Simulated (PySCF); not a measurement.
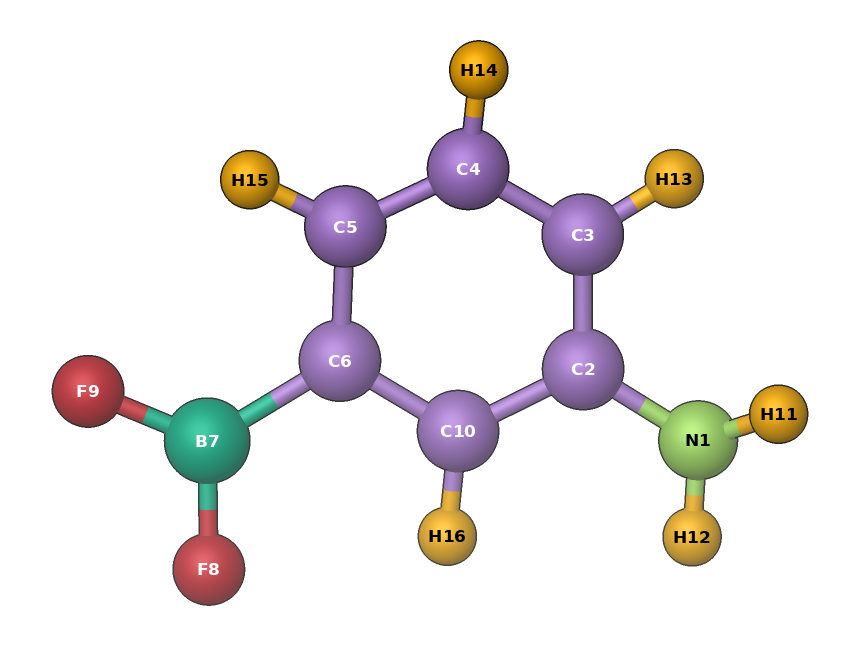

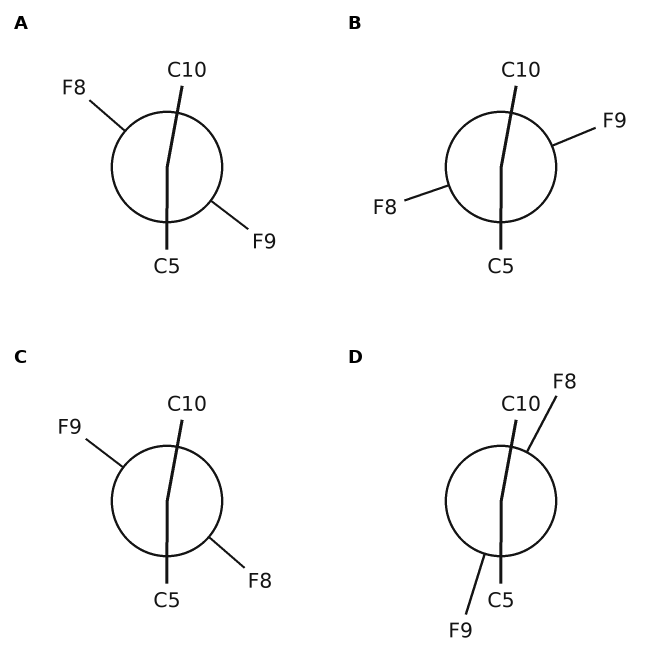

Distant atoms are faded towards the background colour. Bonds that would overlap in a projection are set slightly apart. Geometry: a frame of a GFN2-xTB molecular-dynamics simulation, not a minimum.

Which Newman projection shows the view along C6–B7, with C6 in front?

Answer. D. The torsion angle C5–C6–B7–F8 is −169°, antiperiplanar (anti).

The PBE0/pcSseg-1 NMR shielding run behind this (16 atoms in its input) took 57 s on one thread of Arm Neoverse N1, with a peak memory of 0.94 GiB. The host was shared with other jobs, which can slow a run.
